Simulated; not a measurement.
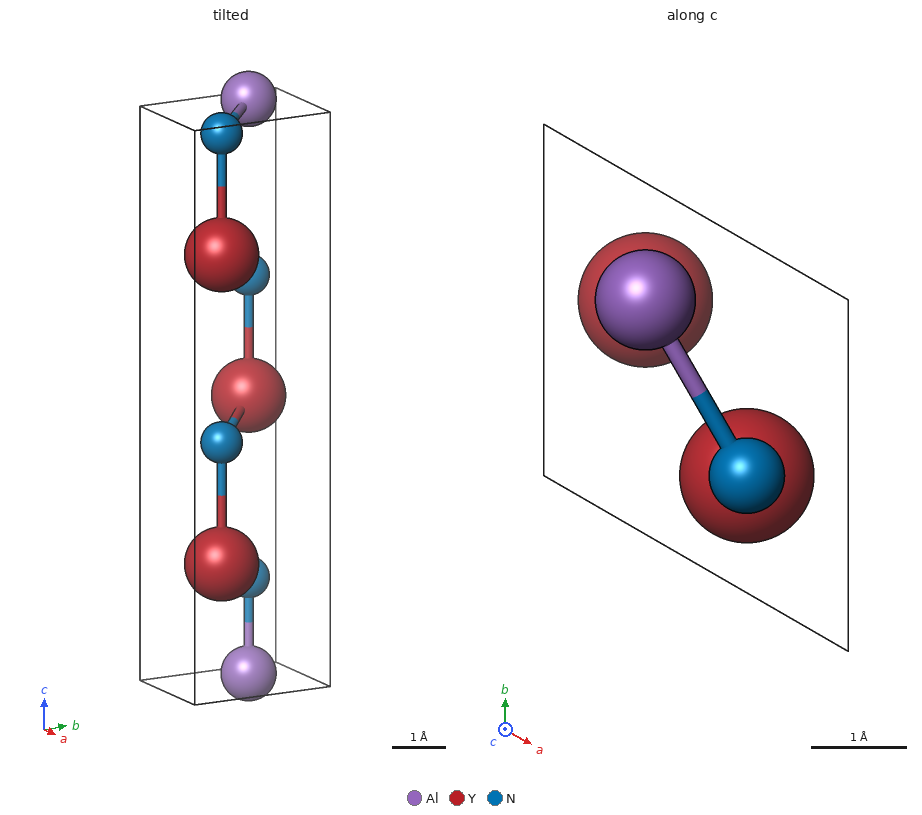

Shown here is a ball-and-stick view of the crystal, taken slightly off an axis and along the c axis. One conventional unit cell is outlined, and atoms on its boundary appear in each equivalent place.

Y₃AlN₄, space group P3m1 (No. 156), a = 3.700 Å, b = 3.700 Å, c = 10.944 Å, α = 90.00°, β = 90.00°, γ = 120.00°. Source of the structure: a structure type filled with these elements by a generator (whether the compound takes this form wasn't checked). Earlier steps of the study, as a rule a relaxation of our own, may have changed the cell and positions, so they can lie some per cent off the listed ones. It went into a calculation with the program.

This one geometry was computed with an electronic-structure code (DFT, plane waves, PAW) at five levels of theory: PBE, HSE06, PBE0, r2SCAN and PBE with spin-orbit coupling. It was relaxed beforehand with r2SCAN.

Question: Which level gives the highest pressure at this volume, and what does that say about its equilibrium volume?

Answer: Highest: PBE (1.3 GPa) and PBE with spin-orbit coupling (1.3 GPa), which points to the largest equilibrium volume. Lowest, with the smallest volume: HSE06 (-1.1 GPa) and PBE0 (-1.0 GPa). Levels within 0.5 GPa of each other can't be told apart.

Question: How does the band gap change with the level of theory?

Answer: PBE with spin-orbit coupling: a gap of 1.62 eV, indirect; PBE: a gap of 1.63 eV, indirect; r2SCAN: a gap of 2.01 eV, indirect; HSE06: a gap of 2.63 eV, indirect; PBE0: a gap of 3.32 eV, indirect.

Question: Collect the results in a table.

Answer:
| level | cutoff (eV) | k-mesh of the run's cell | gap (eV) | pressure (GPa) |
| --- | --- | --- | --- | --- |
| PBE | 420 | 12×12×2 | 1.63 | 1.3 |
| HSE06 | 420 | 6×6×2 | 2.63 | -1.1 |
| PBE0 | 420 | 6×6×2 | 3.32 | -1.0 |
| r2SCAN | 500 | 12×12×2 | 2.01 | 0.0 |
| PBE with spin-orbit coupling | 420 | 12×12×2 | 1.62 | 1.3 |

Gaps are taken on the k-mesh, the band path or extra points of each run.

Cost: 5 timed runs behind this (inputs of 8 atoms) needed 10 s to 1.9 min of wall time each (median 41 s), on 4 threads of Arm Neoverse V1. Of these: PBE band structure, 10 s; r2SCAN single point, 12 s; HSE06 single point, 1.8 min; PBE0 single point, 1.9 min. Launch command: `dft run input.yaml --threads 4 --pin off --max-ram 6451MiB --backend cpu --events-out ev --progress --plain --runs-dir out`. Each time covers all that its run computed. The hosts were shared with other jobs. The program was a development build.
